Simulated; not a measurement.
Single-point calculation of Ge4N

- system: Ge4N (slab, 10 atoms in the cell)
- method: DFT PBE+D3(BJ), scalar-relativistic, plane waves, PAW, PAW set soft_1, no spin polarisation

Figures and captions count atoms from 1; the log counts them from 0 in places.

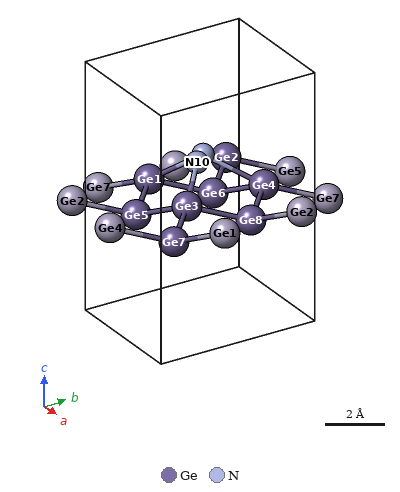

*The structure (ball-and-stick view of the cell of the calculation, with the vacuum cut short, seen slightly off an axis; neighbours outside the cell are drawn fainter; atoms are numbered from 1 in the order of the input). An atom can appear more than once, as a periodic image.*

**Input file**
```yaml
crystal:
  lattice:
    - [8.045379086, 0.0, 0.0]
    - [-4.022689543, 6.9675026716, 0.0]
    - [0.0, 0.0, 18.684261026]
  atoms:
    - { symbol: Ge, position: [0.1666666667, 0.3333333333, 0.2507062505] }
    - { symbol: Ge, position: [0.1666666667, 0.8333333333, 0.2507062505] }
    - { symbol: Ge, position: [0.6666666667, 0.3333333333, 0.2507062505] }
    - { symbol: Ge, position: [0.6666666667, 0.8333333333, 0.2507062505] }
    - { symbol: Ge, position: [0.3333333333, 0.1666666667, 0.2140839284] }
    - { symbol: Ge, position: [0.3333333333, 0.6666666667, 0.2140839284] }
    - { symbol: Ge, position: [0.8333333333, 0.1666666667, 0.2140839284] }
    - { symbol: Ge, position: [0.8333333333, 0.6666666667, 0.2140839284] }
    - { symbol: "N", position: [0.4605310521, 0.5394689479, 0.3106497505] }
    - { symbol: "N", position: [0.5394689479, 0.4605310521, 0.3106497505] }
basis:
  ecutwfc: 420
kpoints:
  mp_grid: { grid: [6, 6, 1] }
hamiltonian:
  xc: pbe
  pseudopotentials: { kind: paw, paw: { folder: soft_1 } }
  dispersion: d3bj
scf:
  occupations: { method: gaussian, width: 0.1 }
output:
  forces: true
  eigenvalues: true
efield:
  axis: 3
  dipole_correction: true
  ramp_width: 0.04
```

Machine: 2 threads of Intel Xeon @ 2.50GHz (Skylake/Cascade Lake), 189 GiB of memory available, shared host.

Command:
```bash
dft run input.yaml --threads 2 --pin off --max-ram 6144MiB --backend cpu --events-out ev --progress --plain --runs-dir out
```

**Log**
```
Engine: dft, x86_64-unknown-linux-gnu
Pseudopotentials: kind: paw
Pseudopotential: Ge, paw, valence charge 14, recommended cutoff 420 eV (normal), [file]
Pseudopotential: N, paw, valence charge 5, recommended cutoff 420 eV (normal), [file]
Functional definition: PBE
  parameter kappa = 0.804
  parameter beta = 0.06672455060314922
  exchange = pbe_x(kappa = kappa, mu = beta*pi^2/3)
  correlation = pbe_c(beta = beta)
Crystal: 10 atoms, lattice volume = 1047.369 Å³
Basis set: ecut = 420 eV, 20493 PW (Γ), exchange–correlation on 108×108×250 points (8 copies of the dense FFT grid, shifted against one another)
Bands: 74, of which v1, the nominal top of the filled ones, is band 61 counted from 1 (60 counted from 0)
Symmetry: 2 space group operations
Space group: Cm (ITA 8), of the structure as read, at distance tolerance 1.0e-4 Å
k-points: 13 of 36 (time reversal used)
Non-local potential: Ge, projectors of the file, l = 0: 2, l = 1: 2, l = 2: 3, l = 3: 1
Non-local potential: N, projectors of the file, l = 0: 2, l = 1: 2, l = 2: 1
PAW form: soft (Blöchl's): semilocal exchange-correlation on the pseudo side does not see the compensation charge
PAW one-centre angular grid: Ge, 590 points (default); XC on 64 Gauss nodes
PAW one-centre angular grid: N, 110 points (default); XC on 64 Gauss nodes
Initial density: superposition of atomic densities (neutral atoms: chi_scale 0, normalization atom)
Initial wavefunctions: pseudopotential atomic-orbital guess
Functional: x = pbe(κ = 0.804, μ = 0.2195149727645171), c = pbe(β = 0.06672455060314922)
SCF iter   1: F=—  HF=-35123.580930 eV  |F-HF|=—  |Δ(HF+E_count)|=         —  Δρ=2.54e-2  dr2=7.24e0  ethr=3.10e-3  p=0.000 e·Å  D=6.31e-7 V/Å  ΔV_dip=-0.00 eV  dr2_dipole=4.17e-2  V_vac-E_F(+/−)=5.88/5.88 eV  ⟨swp⟩=7.8  Hψ=4492  notcnv=0  defer=6
efield: sawtooth ramp at fractional position 0.7424 (placed from the atoms, in the widest stretch of the axis that holds none; the zero of the levels goes with the place), width 0.0400; the density the first Hamiltonian is built on has a dipole p = 0.000 e·Å; the dipole correction subtracts the counter field D = 6.31e-7 V/Å, which shifts the + side's vacuum level by -0.00 eV against the − side's; the planar-averaged density in the ramp window peaks in size at 4.9e-7 e/Å³
preconditioner: auto → LDOS  [insulator: Δε(μ)=0.210 eV  Ē_g=8.638 eV  σ=0.100 eV  W_gap=0.86  n_scr=124 (ndim 8)  ℏωp=7.3 eV  f_vac=0.725  D(μ)=1.31/eV (n_scr^D=2)  ε∞_Penn≈1.7  β→1.0]
SCF iter   2: F=—  HF=-35122.211487 eV  |F-HF|=—  |Δ(HF+E_count)|=    1.37e0  Δρ=1.09e-2  dr2=1.49e0  ethr=3.10e-3  p=0.113 e·Å  D=1.96e-2 V/Å  ΔV_dip=-0.37 eV  dr2_dipole=1.11e-2  V_vac-E_F(+/−)=3.88/4.25 eV  ⟨swp⟩=3.6  Hψ=1651  notcnv=0  defer=71
SCF iter   3: F=—  HF=-35121.952751 eV  |F-HF|=—  |Δ(HF+E_count)|=   2.59e-1  Δρ=1.54e-3  dr2=6.44e-2  ethr=1.22e-3  p=0.089 e·Å  D=1.54e-2 V/Å  ΔV_dip=-0.29 eV  dr2_dipole=1.02e-3  V_vac-E_F(+/−)=4.35/4.64 eV  ⟨swp⟩=3.3  Hψ=1609  notcnv=0  defer=58
SCF iter   4: F=—  HF=-35121.946813 eV  |F-HF|=—  |Δ(HF+E_count)|=   5.94e-3  Δρ=8.58e-4  dr2=3.35e-2  ethr=5.28e-5  p=0.119 e·Å  D=2.05e-2 V/Å  ΔV_dip=-0.38 eV  dr2_dipole=2.23e-4  V_vac-E_F(+/−)=4.25/4.63 eV  ⟨swp⟩=3.3  Hψ=2014  notcnv=0  defer=58
SCF iter   5: F=—  HF=-35121.940491 eV  |F-HF|=—  |Δ(HF+E_count)|=   6.32e-3  Δρ=2.97e-4  dr2=2.97e-3  ethr=2.75e-5  p=0.111 e·Å  D=1.92e-2 V/Å  ΔV_dip=-0.36 eV  dr2_dipole=1.48e-8  V_vac-E_F(+/−)=4.26/4.62 eV  ⟨swp⟩=2.0  Hψ=1042  notcnv=0  defer=58
SCF iter   6: F=—  HF=-35121.939999 eV  |F-HF|=—  |Δ(HF+E_count)|=   4.92e-4  Δρ=8.97e-5  dr2=2.90e-4  ethr=2.44e-6  p=0.112 e·Å  D=1.94e-2 V/Å  ΔV_dip=-0.36 eV  dr2_dipole=1.42e-5  V_vac-E_F(+/−)=4.26/4.63 eV  ⟨swp⟩=2.1  Hψ=1145  notcnv=0  defer=58
SCF iter   7: F=—  HF=-35121.939976 eV  |F-HF|=—  |Δ(HF+E_count)|=   2.32e-5  Δρ=2.15e-5  dr2=7.85e-6  ethr=2.37e-7  p=0.110 e·Å  D=1.90e-2 V/Å  ΔV_dip=-0.36 eV  dr2_dipole=1.27e-8  V_vac-E_F(+/−)=4.27/4.62 eV  ⟨swp⟩=2.0  Hψ=1154  notcnv=0  defer=58
SCF iter   8: F=—  HF=-35121.939818 eV  |F-HF|=—  |Δ(HF+E_count)|=   1.57e-4  Δρ=7.46e-6  dr2=5.72e-7  ethr=6.43e-9  p=0.110 e·Å  D=1.90e-2 V/Å  ΔV_dip=-0.36 eV  dr2_dipole=4.63e-8  V_vac-E_F(+/−)=4.27/4.62 eV  ⟨swp⟩=2.0  Hψ=1536  notcnv=0  defer=58
SCF iter   9: F=-35121.939821 eV  HF=-35121.939821 eV  |F-HF|=1.27e-7  |Δ(HF+E_count)|=   2.09e-6  Δρ=1.95e-6  dr2=5.04e-8  ethr=8.20e-11  p=0.110 e·Å  D=1.90e-2 V/Å  ΔV_dip=-0.36 eV  dr2_dipole=7.93e-10  V_vac-E_F(+/−)=4.27/4.62 eV  ⟨swp⟩=17.2  Hψ=5230  notcnv=0
SCF 1 converged in 9 iterations: F = -35121.939821 eV  dr2 = 5.04e-8
  greatest PAW one-centre occupation: 0.998 electrons in one spin orbital (limit 2), on the Ge atom at site 2 (counted from 0), in its partial waves of l = 2
SCF converged after 9 iterations
Free energy (F): -35121.939821 eV
Harris-Foulkes:  -35121.939821 eV  (|F-HF|=1.27e-7)
Internal energy: -35121.935914 eV  (E = F + TS)
E sigma→0 (E₀):  -35121.937867 eV
Entropy (-TS):   -0.003907 eV (-0.391 meV/atom)
Fermi energy:    -2.041560 eV
Dipole field:    D = 0.019023 V/Å  (p = 0.110108 e·Å, saw-weighted, corrected)
Work function:   Φ+ = 4.2664 eV   Φ− = 4.6219 eV
Levels:          The Fermi level and band energies are counted from a zero that moves with the ramp; work functions are not
--- Per-component energies (eV) ---
  E_band       = -2473.717521
  E_kinetic    = 993.767644
  E_local      = -75158.343969  (includes V_loc(G=0)·N_el)
  E_nonlocal   = 1802.386622
  E_hartree    = 36445.894242
  E_xc         = -687.294622
  E_vxc        = -663.398945  (∫ρ·V_xc dr)
  E_paw        = -16345.280609  (= ΣΔE_a)
  E_vpaw       = -2340.936134  (= ΣTr[D̂ρ^β])
  E_aug_tail   = 0.001822  (compensation charges beyond the density's cutoff)
  E_efield     = 0.001047  (sawtooth field / dipole correction)
  E_vefield    = 1.023612  (∫n·V_field dr)
  E_ewald      = 17828.325953
  E_disp       = -1.394043  (pairwise vdW)
  E_smearing   = -0.003907  (= −TS)
  E_closure    = 0.000000  (closes the sum)
  Σ components = -35121.939821   (vs F -35121.939821, Δ=0.00e0)
--- Forces (eV/Å), atoms counted from 1 ---
  atom   1  Ge    -1.15480529    -1.00283276    -0.40451665
  atom   2  Ge    -0.07083058     0.04089405    -0.15306080
  atom   3  Ge     0.82095571    -0.47397900    -0.73423256
  atom   4  Ge     0.29107601     1.50150710    -0.40451665
  atom   5  Ge    -0.26005061    -0.81442223    -0.80210271
  atom   6  Ge    -0.67814697     0.39152834    -1.11109000
  atom   7  Ge     0.26985706    -0.15580205    -0.62505917
  atom   8  Ge     0.57528503     0.63242155    -0.80210271
  atom   9  N     -3.49137219     2.01574467     2.33314972
  atom  10  N      3.69803851    -2.13506353     2.70344911
  max |Σ_I F_I| component: 8.24e-5 eV/Å
--- Band table (eV; the first three rows and the last of 13) ---
  k-point 0: bands = ["-26.8519", "-26.7897", "-26.7333", "-26.7206", "-26.6730", "-26.6578", "-26.6573", "-26.6430", "-26.6222", "-26.5986", "-26.5715", "-26.5658", "-26.5428", "-26.5425", "-26.5231", "-26.5129", "-26.4813", "-26.4693", "-26.4693", "-26.4474", "-26.4409", "-26.4251", "-26.4224", "-26.3982", "-26.3894", "-26.3775", "-26.3681", "-26.3549", "-26.3491", "-26.3462", "-26.3440", "-26.3339", "-26.3172", "-26.3105", "-26.2970", "-26.2812", "-26.2708", "-26.2458", "-26.2381", "-26.2025", "-26.0970", "-13.9807", "-13.6333", "-12.1013", "-11.3124", "-11.0351", "-10.2262", "-9.7358", "-9.6496", "-9.2964", "-9.0611", "-7.7839", "-5.0077", "-4.1812", "-4.1599", "-3.9515", "-3.2054", "-3.0910", "-2.7657", "-2.6646", "-2.5212", "-1.8412", "-1.5725", "-1.4876", "-0.9707", "-0.5099", "-0.4180", "-0.2332", "0.2568", "0.9861", "1.1508", "2.0393", "2.1191", "2.4388"]
  k-point 1: bands = ["-26.8522", "-26.7898", "-26.7334", "-26.7214", "-26.6746", "-26.6590", "-26.6574", "-26.6432", "-26.6238", "-26.5973", "-26.5718", "-26.5637", "-26.5424", "-26.5388", "-26.5238", "-26.5081", "-26.4785", "-26.4704", "-26.4657", "-26.4480", "-26.4395", "-26.4263", "-26.4210", "-26.3976", "-26.3915", "-26.3800", "-26.3680", "-26.3588", "-26.3519", "-26.3477", "-26.3433", "-26.3336", "-26.3204", "-26.3139", "-26.2929", "-26.2812", "-26.2675", "-26.2522", "-26.2299", "-26.2096", "-26.0926", "-13.9688", "-13.5904", "-12.2541", "-11.4328", "-10.9960", "-10.2208", "-9.6282", "-9.5457", "-9.2115", "-8.9275", "-7.7571", "-5.1893", "-4.5197", "-4.2494", "-4.0530", "-3.6088", "-3.2387", "-2.9031", "-2.6541", "-2.5270", "-1.8382", "-1.3846", "-0.8873", "-0.7528", "-0.2697", "-0.2228", "0.0817", "0.3688", "0.8947", "1.3506", "2.0499", "2.2181", "2.5086"]
  k-point 2: bands = ["-26.8529", "-26.7898", "-26.7338", "-26.7230", "-26.6777", "-26.6605", "-26.6582", "-26.6438", "-26.6260", "-26.5963", "-26.5723", "-26.5594", "-26.5406", "-26.5329", "-26.5239", "-26.4999", "-26.4740", "-26.4691", "-26.4611", "-26.4461", "-26.4363", "-26.4276", "-26.4176", "-26.3995", "-26.3967", "-26.3886", "-26.3713", "-26.3601", "-26.3550", "-26.3507", "-26.3424", "-26.3351", "-26.3255", "-26.3195", "-26.2877", "-26.2802", "-26.2619", "-26.2556", "-26.2274", "-26.2182", "-26.0850", "-13.9500", "-13.4614", "-12.5829", "-11.5629", "-10.9877", "-10.1420", "-9.6371", "-9.4504", "-8.8781", "-8.5585", "-7.5753", "-5.8518", "-5.0533", "-4.6791", "-4.0143", "-3.8998", "-3.4741", "-3.1513", "-2.6486", "-2.4926", "-1.6631", "-1.0523", "-0.7275", "-0.3492", "-0.0156", "0.2898", "0.5196", "0.8335", "1.3734", "1.8562", "2.2398", "2.5123", "2.6921"]
  k-point 12: bands = ["-26.8543", "-26.7904", "-26.7337", "-26.7223", "-26.6772", "-26.6611", "-26.6592", "-26.6416", "-26.6216", "-26.6104", "-26.5631", "-26.5610", "-26.5379", "-26.5354", "-26.5124", "-26.5004", "-26.4790", "-26.4676", "-26.4487", "-26.4455", "-26.4289", "-26.4238", "-26.4219", "-26.4124", "-26.3954", "-26.3830", "-26.3808", "-26.3660", "-26.3637", "-26.3469", "-26.3455", "-26.3378", "-26.3326", "-26.3225", "-26.2833", "-26.2775", "-26.2691", "-26.2434", "-26.2392", "-26.1980", "-26.0882", "-14.0285", "-13.3252", "-12.1695", "-11.9538", "-11.6679", "-9.6412", "-9.6038", "-9.0609", "-8.9132", "-8.5326", "-6.9064", "-6.8138", "-5.3029", "-4.8428", "-4.0220", "-3.8068", "-3.6729", "-3.4386", "-2.5410", "-2.3679", "-1.8101", "-1.1023", "-0.7752", "-0.0675", "0.2331", "0.5912", "0.6765", "1.0720", "2.3326", "2.4013", "2.6607", "2.8385", "2.8619"]
```

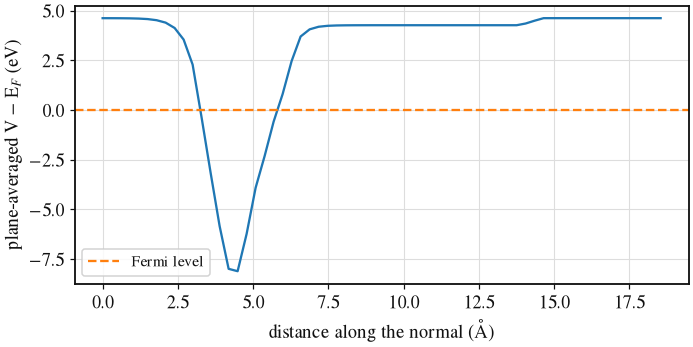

*Plane average of the electrostatic potential energy of an electron across the cell, from the Fermi level.*

The vacuum level lies 4.27 eV above the Fermi level on the upper side and 4.62 eV on the lower.

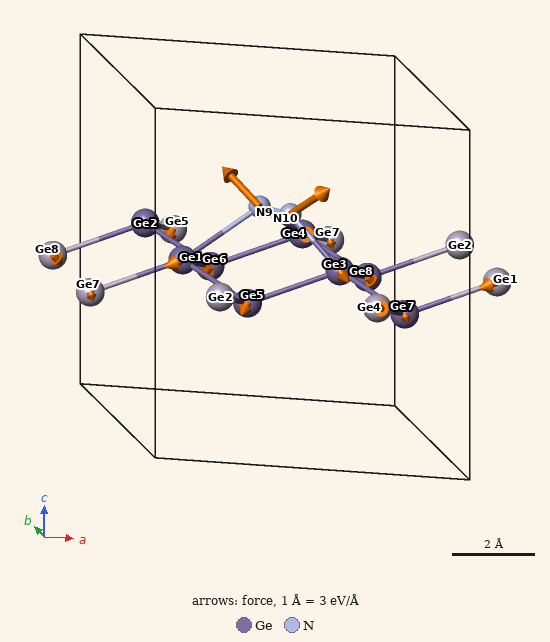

*Forces on the atoms as orange arrows (ball-and-stick view of the cell of the calculation, with the vacuum cut short, seen slightly off an axis; neighbours outside the cell are drawn fainter; atoms are numbered from 1 in the order of the input); the smallest are left out.*

The largest act on N10 (5.05 eV/Å); N9 (4.66 eV/Å); Ge1, Ge4 (1.58 eV/Å). The geometry is not a stationary point of this energy.

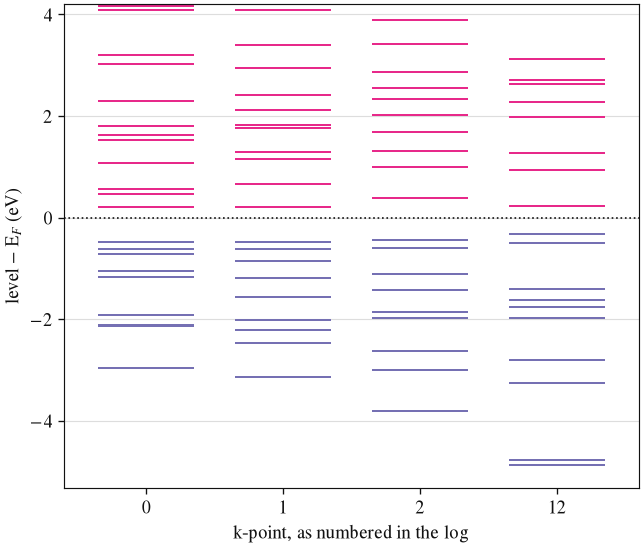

*Kohn–Sham levels near the Fermi level (dotted) at the few k-points that the log prints; levels within 0.02 eV of each other stand side by side.*

Among these points the highest filled and lowest empty levels are 0.53 eV apart; the gap on the full mesh, 0.21 eV, has an edge at a point that isn't printed.

**Results in brief**

- outcome: converged
- electrons treated: 122
- free energy: −35121.9398 eV
- work function, top face: 4.27 eV
- work function, bottom face: 4.62 eV
- Fermi energy: −2.042 eV
- gap on the k-point mesh: 0.21 eV
- work function (upper face): 4.27 eV
- largest force (length of the vector): 5.054 eV/Å
- wall time: 80 s (CPU time 2.6 min)
- peak memory: 1.6 GiB
